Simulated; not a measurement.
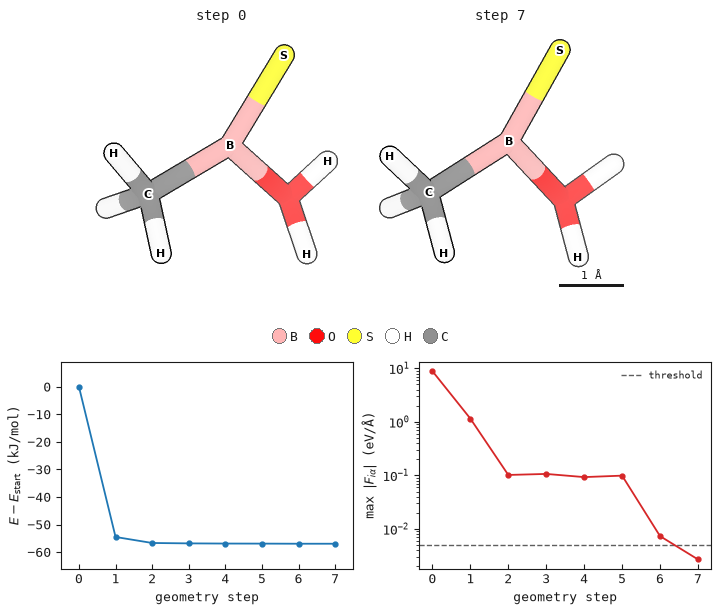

First and last geometry of a relaxation of CH₅BOS (started from a transition state, displaced along its imaginary mode), with the history of the run. The picture is a stick view, seen at a tilt.

Method: RKS PBE0-D4/def2-TZVP. Settings: force threshold 0.005 eV/Å; at most 200 steps.

Question: Read the history and describe the run.

Answer: It converged. The energy falls by 56.9 kJ/mol in 7 geometry steps. The largest force component goes from 8.9 to 0.0027 eV/Å. The largest move after the best rigid fit is that of an H atom, 0.16 Å. Largest moves by element: H 0.16 Å, S 0.11 Å, B 0.07 Å, O 0.07 Å, C 0.03 Å. Among the contacts that change: H–O 0.856 → 0.980 Å, B–O 1.635 → 1.670 Å, H–O 0.976 → 0.968 Å, B–S 1.687 → 1.681 Å. Among the angles between lasting bonds that change: B–O–H 90.6° → 97.4°, O–B–C 113.7° → 107.7°, O–B–S 103.1° → 108.8°. The run took about 40 core-seconds on a shared host.

```csv
step,"E − E(0), kJ/mol","largest force component, eV/Å"
0,0.00,8.8570
1,-54.49,1.1510
2,-56.67,0.1020
3,-56.82,0.1066
4,-56.88,0.0930
5,-56.90,0.0990
6,-56.94,0.0073
7,-56.95,0.0027
```
